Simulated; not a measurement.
# CoFe/ZnS/CoFe, plane by plane

A film of ZnS between CoFe on both sides, with empty space beyond the electrodes. The atoms were relaxed with PBE.

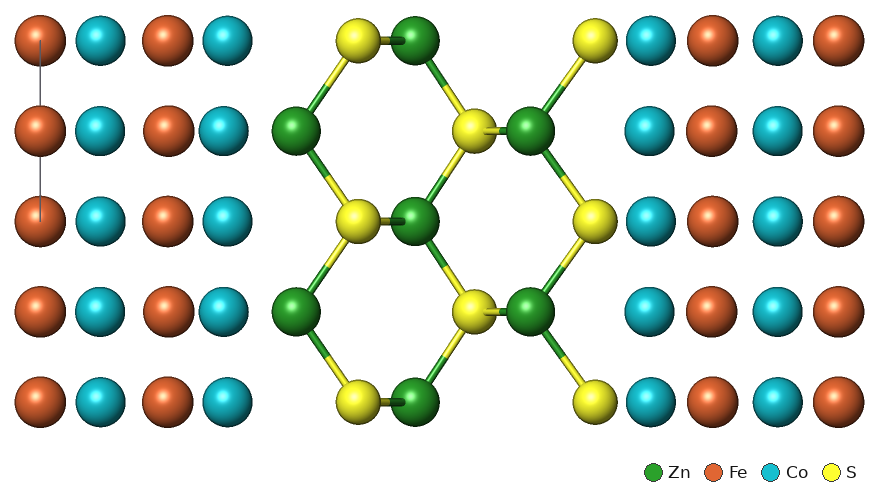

ZnS has the zinc-blende structure here. Left to right the picture shows four planes of CoFe, six planes that each hold Zn or S, and four planes of CoFe. From its first to its last plane the ZnS film measures 6.64 Å. Next to it the electrodes' nearest planes stand 1.57 Å away on the left and 1.22 Å on the right. To share one net in the plane, the materials are stretched (+) or compressed (−) along the interface: ZnS by +4.2 %.

```
plane  atoms  distance to the next (Å)
    1   2 Fe                      1.33
    2   2 Co                      1.51
    3   2 Fe                      1.27
    4   2 Co                      1.57
    5   1 Zn                      1.38
    6    1 S                      1.26
    7   1 Zn                      1.32
    8    1 S                      1.24
    9   1 Zn                      1.44
   10    1 S                      1.22
   11   2 Co                      1.38
   12   2 Fe                      1.46
   13   2 Co                      1.35
   14   2 Fe
```

Run time: 23 s on 1 × NVIDIA GB200 with 8 threads of Arm Neoverse V2, shared host (relaxation of atoms, PBE, spin-polarised, Zn3Fe8Co8S3, 22 atoms, k-mesh 6×6×1, cutoff 420 eV).
